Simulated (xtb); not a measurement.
## Geometry relaxation, with input and output: CH5BOSn (charge +1) (part 1 of 5)

- system: CH5BOSn, charge +1, multiplicity 2
- method: GFN-FF (xtb 6.7.1)

The geometry: force field.

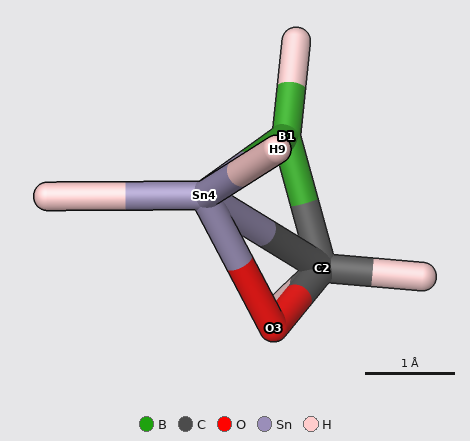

The structure as given in the input (stick view, seen at a tilt; atoms are numbered from 1 in the order of the input). Sticks mark near contacts.

The input (coord)
```
$coord
      0.637404621836      1.663525907508     -0.982090666968  b
      2.210034702750     -0.501911258701      0.204468366685  c
      0.442762831000     -2.251986622717      1.206779103186  o
     -2.497462046305     -0.475266120343      0.325410838661  sn
      0.902722169734      3.654541352414     -2.119327848768  h
      3.375995721644     -1.384791304126     -1.283690956458  h
      3.505441961181      0.265884465735      1.727398650520  h
     -4.237899807086     -1.937347222966     -2.123674218854  h
     -4.171570420111      0.879856483626      3.012223442653  h
$end
```

File xtb.inp
```
$chrg 1
$spin 1
$end
```

Hardware: 1 thread of AMD EPYC (Zen 5), 16 GiB of memory available, shared host.

Command:
```bash
xtb coord --input xtb.inp --pop --molden -o vtight --gfnff | tee coord.out
```

What the program printed
```
* xtb version 6.7.1
   ID    Z sym.   atoms
    1    5 b      1
    2    6 c      2
    3    8 o      3
    4   50 sn     4
    5    1 h      5-9

           -------------------------------------------------
          |                Calculation Setup                |
           -------------------------------------------------

          program call               : xtb coord --input xtb.inp --pop --molden -o vtight --gfnff
          coordinate file            : coord
          omp threads                :                     1

          ==================== Thresholds ====================
          CN  :   150.00000
          rep :   500.00000
          disp:  2500.00000
          HB1 :   250.00000
          HB2 :   450.00000

          Pauling EN used:
          Z : 1  EN :  2.20
          Z : 5  EN :  2.04
          Z : 6  EN :  2.55
          Z : 8  EN :  3.44
          Z :50  EN :  1.96
          electric field strengths (au): 0.000

           -------------------------------------------------
          |           Force Field Initialization            |
           -------------------------------------------------

          distances ...
          ----------------------------------------
          generating topology and atomic info file ...
          pair mat ...
          computing topology distances matrix with Floyd-Warshall algo ...
          making topology EEQ charges ...
          #fragments for EEQ constrain: 1
          ----------------------------------------
          generating topology and atomic info file ...
          pair mat ...
          computing topology distances matrix with Floyd-Warshall algo ...
          making topology EEQ charges ...
          #fragments for EEQ constrain: 1
          rings ...
          # BATM   19
          # H in HB   5

  atom   neighbors  erfCN metchar sp-hybrid imet pi  qest     coordinates
    1  b       3    2.74   0.04         2    0    0   0.032    0.637405    1.663526   -0.982091
    2  c       5    3.87   0.00         3    0    0   0.024    2.210035   -0.501911    0.204468
    3  o       2    1.92   0.00         3    0    0  -0.227    0.442763   -2.251987    1.206779
    4  sn      5    3.83   0.05         5    1    0   0.370   -2.497462   -0.475266    0.325411
    5  h       1    0.94   0.02         0    0    0   0.177    0.902722    3.654541   -2.119328
    6  h       1    0.97   0.01         0    0    0   0.174    3.375996   -1.384791   -1.283691
    7  h       1    0.97   0.01         0    0    0   0.174    3.505442    0.265884    1.727399
    8  h       1    0.94   0.02         0    0    0   0.138   -4.237900   -1.937347   -2.123674
    9  h       1    0.91   0.02         0    0    0   0.138   -4.171570    0.879856    3.012223

          #atoms :   9
          #bonds :   10
          #angl  :   24
          #tors  :   34
          #nmol  :   1
          #optfrag :   1
           -------------------------------------------------
          |                   G F N - F F                   |
          |          A general generic force-field          |
          |                  Version 1.0.3                  |
           -------------------------------------------------
          Number of HB bonds (bound hydrogen)     0
          Number of HB bonds (unbound hydrogen)   0
          Number of XB bonds                      0

 E+G (total)                   0 d,  0 h,  0 min,  0.000 sec
 distance/D3 list               ...        0 min,  0.000 sec (  1.141%)
 non bonded repulsion           ...        0 min,  0.000 sec ( 14.632%)
 dCN                            ...        0 min,  0.000 sec (  3.251%)
 EEQ energy and q               ...        0 min,  0.000 sec ( 10.610%)
 D3                             ...        0 min,  0.000 sec ( 14.049%)
 EEQ gradient                   ...        0 min,  0.000 sec (  3.440%)
 bonds                          ...        0 min,  0.000 sec (  9.815%)
 bend and torsion               ...        0 min,  0.000 sec ( 20.780%)
 bonded ATM                     ...        0 min,  0.000 sec (  4.990%)
 HB/XB (incl list setup)        ...        0 min,  0.000 sec (  8.147%)

         :::::::::::::::::::::::::::::::::::::::::::::::::::::
         ::                     SUMMARY                     ::
         :::::::::::::::::::::::::::::::::::::::::::::::::::::
         :: total energy               0.538187630041 Eh    ::
         :: gradient norm              0.087236343656 Eh/a0 ::
         ::.................................................::
         :: bond energy               -0.859182342182 Eh    ::
         :: angle energy               0.045973149265 Eh    ::
         :: torsion energy             0.008743844040 Eh    ::
         :: repulsion energy           0.039395129778 Eh    ::
         :: electrostat energy         1.306323402259 Eh    ::
         :: dispersion energy         -0.003079462617 Eh    ::
         :: HB energy                  0.000000000000 Eh    ::
         :: XB energy                  0.000000000000 Eh    ::
         :: bonded atm energy          0.000013909499 Eh    ::
         :: external energy            0.000000000000 Eh    ::
         :: add. restraining           0.000000000000 Eh    ::
         :: total charge               1.000000000000 e     ::
         :::::::::::::::::::::::::::::::::::::::::::::::::::::

      -----------------------------------------------------------
     |                   =====================                   |
     |                        A N C O P T                        |
     |                   =====================                   |
     |               Approximate Normal Coordinate               |
     |                Rational Function Optimizer                |
      -----------------------------------------------------------
      -----------------------------------------------------------
     |                   =====================                   |
     |                        A N C O P T                        |
     |                   =====================                   |
     |               Approximate Normal Coordinate               |
     |                Rational Function Optimizer                |
      -----------------------------------------------------------

          ...................................................
          :                      SETUP                      :
          :.................................................:
          :   optimization level         verytight          :
          :   max. optcycles                   200          :
          :   ANC micro-cycles                  20          :
          :   degrees of freedom                21          :
          :.................................................:
          :   RF solver                   davidson          :
          :   write xtbopt.log                true          :
          :   linear?                        false          :
          :   energy convergence         0.1000000E-06 Eh   :
          :   grad. convergence          0.2000000E-03 Eh/α :
          :   maxmium RF displ.          1.0000000          :
          :   Hlow (freq-cutoff)         0.1000000E-01      :
          :   Hmax (freq-cutoff)         5.0000000          :
          :   S6 in model hess.         20.0000000          :
          ...................................................

generating ANC from exact Hessian ...
Using GFN-FF Lindh-Hessian
 Shifting diagonal of input Hessian by    8.6936723530429277E-003
 Lowest  eigenvalues of input Hessian
    0.000000    0.000000    0.000000    0.000000    0.000000    0.000000
    0.010000    0.010706    0.012896    0.014389    0.061975    0.071726
    0.109209    0.149264    0.190949    0.229966    0.341819    0.347597
 Highest eigenvalues
    0.766457    0.858015    1.653541    1.706351    1.858115    5.035397

........................................................................
.............................. CYCLE    1 ..............................
........................................................................
     iter. time                 ...        0 min,  0.000 sec
 * total energy  :     0.5381876 Eh     change        0.0000000E+00 Eh
   gradient norm :     0.0872363 Eh/α   predicted     0.0000000E+00 (   0.00%)
   displ. norm   :     0.2177447 α      lambda       -0.1188549E-01
   maximum displ.:     0.1426756 α      in ANC's #5, #17, #10, ...

........................................................................
.............................. CYCLE    2 ..............................
........................................................................
     iter. time                 ...        0 min,  0.000 sec
 * total energy  :     0.5293855 Eh     change       -0.8802107E-02 Eh
   gradient norm :     0.0423109 Eh/α   predicted    -0.6224506E-02 ( -29.28%)
   displ. norm   :     0.2498649 α      lambda       -0.6244107E-02
   maximum displ.:     0.1528403 α      in ANC's #5, #4, #10, ...

........................................................................
.............................. CYCLE    3 ..............................
........................................................................
     iter. time                 ...        0 min,  0.000 sec
 * total energy  :     0.5254993 Eh     change       -0.3886216E-02 Eh
   gradient norm :     0.0107791 Eh/α   predicted    -0.3316973E-02 ( -14.65%)
   displ. norm   :     0.2104019 α      lambda       -0.1166502E-02
   maximum displ.:     0.1086965 α      in ANC's #2, #3, #4, ...

........................................................................
.............................. CYCLE    4 ..............................
........................................................................
     iter. time                 ...        0 min,  0.000 sec
 * total energy  :     0.5246348 Eh     change       -0.8645066E-03 Eh
   gradient norm :     0.0086813 Eh/α   predicted    -0.6090709E-03 ( -29.55%)
   displ. norm   :     0.3351335 α      lambda       -0.1007507E-02
   maximum displ.:     0.1979555 α      in ANC's #2, #3, #4, ...

........................................................................
.............................. CYCLE    5 ..............................
........................................................................
     iter. time                 ...        0 min,  0.000 sec
 * total energy  :     0.5239129 Eh     change       -0.7218820E-03 Eh
   gradient norm :     0.0108632 Eh/α   predicted    -0.5603327E-03 ( -22.38%)
   displ. norm   :     0.3257070 α      lambda       -0.7170686E-03
   maximum displ.:     0.2024259 α      in ANC's #2, #3, #4, ...

........................................................................
.............................. CYCLE    6 ..............................
........................................................................
     iter. time                 ...        0 min,  0.000 sec
 * total energy  :     0.5233630 Eh     change       -0.5499132E-03 Eh
   gradient norm :     0.0117235 Eh/α   predicted    -0.3965628E-03 ( -27.89%)
   displ. norm   :     0.3644114 α      lambda       -0.9040257E-03
   maximum displ.:     0.2300766 α      in ANC's #2, #3, #4, ...

........................................................................
.............................. CYCLE    7 ..............................
........................................................................
     iter. time                 ...        0 min,  0.000 sec
 * total energy  :     0.5226712 Eh     change       -0.6918129E-03 Eh
   gradient norm :     0.0092618 Eh/α   predicted    -0.5120335E-03 ( -25.99%)
   displ. norm   :     0.3429731 α      lambda       -0.8280576E-03
   maximum displ.:     0.2100073 α      in ANC's #2, #3, #4, ...

........................................................................
.............................. CYCLE    8 ..............................
........................................................................
     iter. time                 ...        0 min,  0.000 sec
 * total energy  :     0.5220902 Eh     change       -0.5810346E-03 Eh
   gradient norm :     0.0072925 Eh/α   predicted    -0.4627291E-03 ( -20.36%)
   displ. norm   :     0.3810758 α      lambda       -0.4904000E-03
   maximum displ.:     0.2326913 α      in ANC's #2, #3, #4, ...

........................................................................
.............................. CYCLE    9 ..............................
........................................................................
     iter. time                 ...        0 min,  0.000 sec
 * total energy  :     0.5217652 Eh     change       -0.3249106E-03 Eh
   gradient norm :     0.0094974 Eh/α   predicted    -0.2808116E-03 ( -13.57%)
   displ. norm   :     0.3524947 α      lambda       -0.7966394E-03
   maximum displ.:     0.2250512 α      in ANC's #5, #2, #6, ...

........................................................................
.............................. CYCLE   10 ..............................
........................................................................
     iter. time                 ...        0 min,  0.000 sec
 * total energy  :     0.5213323 Eh     change       -0.4329531E-03 Eh
   gradient norm :     0.0124452 Eh/α   predicted    -0.4478091E-03 (   3.43%)
   displ. norm   :     0.3730383 α      lambda       -0.4675883E-03
   maximum displ.:     0.2036140 α      in ANC's #2, #5, #3, ...

........................................................................
.............................. CYCLE   11 ..............................
........................................................................
     iter. time                 ...        0 min,  0.000 sec
 * total energy  :     0.5210920 Eh     change       -0.2403082E-03 Eh
   gradient norm :     0.0113562 Eh/α   predicted    -0.2663219E-03 (  10.83%)
   displ. norm   :     0.0962792 α      lambda       -0.5184960E-03
   maximum displ.:     0.0782613 α      in ANC's #5, #6, #15, ...
```

The xtb run behind this (9 atoms in its input) needed 0.03 s on one thread of AMD EPYC 9R45 (Zen 5). The machine was shared with other jobs, which can slow a run.
